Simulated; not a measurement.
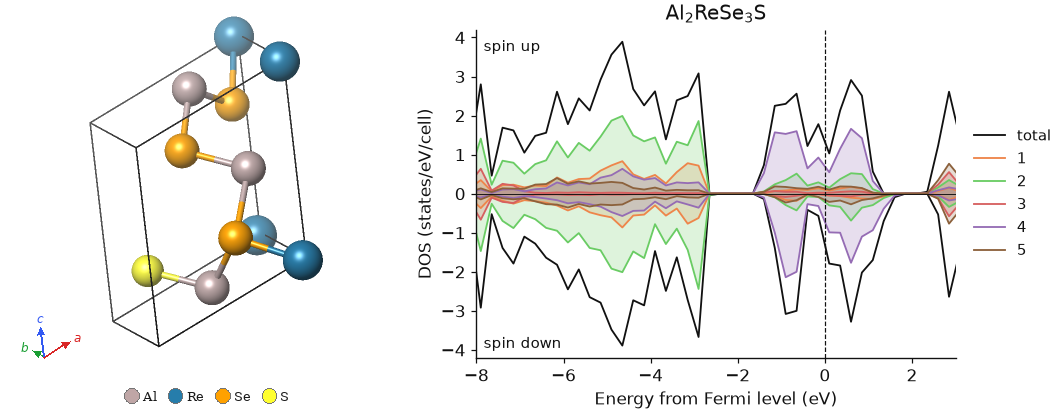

Density of states, beside the structure. Energies are counted from the Fermi level. The partial curves are projected on Löwdin-orthogonalised atomic shells. Spin-down states are drawn negative.

The material is Al₂ReSe₃S (defect cell), 7 atoms in the cell; a = 5.38 Å, b = 5.35 Å, c = 6.34 Å, α = 65.07°, β = 63.43°, γ = 86.91°.

Method: DFT with r2SCAN, PAW plane waves, Ueff = 0.63 eV on Re d, spin-polarised, 4×4×4 k mesh, 500 eV cutoff, Fermi-Dirac smearing of 0.032 eV.

The numbered curves are projections. Which is which? The candidates: Al 3p, Al 3s, Re 5d, S 3p, Se 4p.

1 is S 3p; 2 is Se 4p; 3 is Al 3s; 4 is Re 5d; 5 is Al 3p.

Metal or insulator, and how many states lie at the Fermi level?

It is a metal. The density of states at the Fermi level is about 2.6 per eV and cell (mean within 0.25 eV), or 0.37 per atom.

The atoms aren't at rest in this cell (largest force 4.4 eV/Å), so the relaxed material can differ. Spin-orbit coupling is left out, which matters for Re.

The run behind this (7 atoms in its input) needed 7.1 min of wall time on one thread (processor not recorded). The program was a development build.
